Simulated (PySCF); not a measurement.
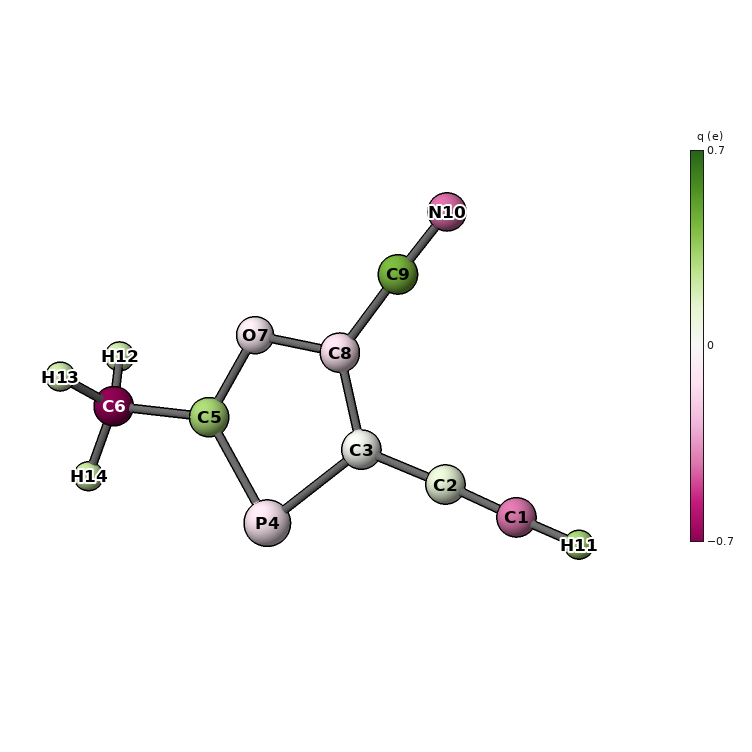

Atoms are coloured by their ESP-fitted charges. Computed geometry: GFN2-xTB optimisation. No frequency run is at hand to confirm it as a minimum. Level of theory: PBE0/pcSseg-1, gas phase (PySCF 2.14.0).

Q: Which atom carries the highest charge (most positive or least negative)?

A: C9 (0.43 e).

Q: And the lowest?

A: C6 (−0.69 e).

List the ESP-fitted charges.

```tsv
atom	value (e)
C1	−0.41
C2	0.10
C3	0.03
P4	−0.10
C5	0.31
C6	−0.69
O7	−0.07
C8	−0.13
C9	0.43
N10	−0.43
H11	0.31
H12	0.21
H13	0.21
H14	0.23
```

The geometry is semi-empirical. Around P such bond lengths and angles can be off by a tenth of an ångström or more and by several degrees, and values that hang on the shape move with them.

The PBE0/pcSseg-1 NMR shielding run behind this (14 atoms in its input) needed 93 s (wall time) on one thread (processor not recorded).
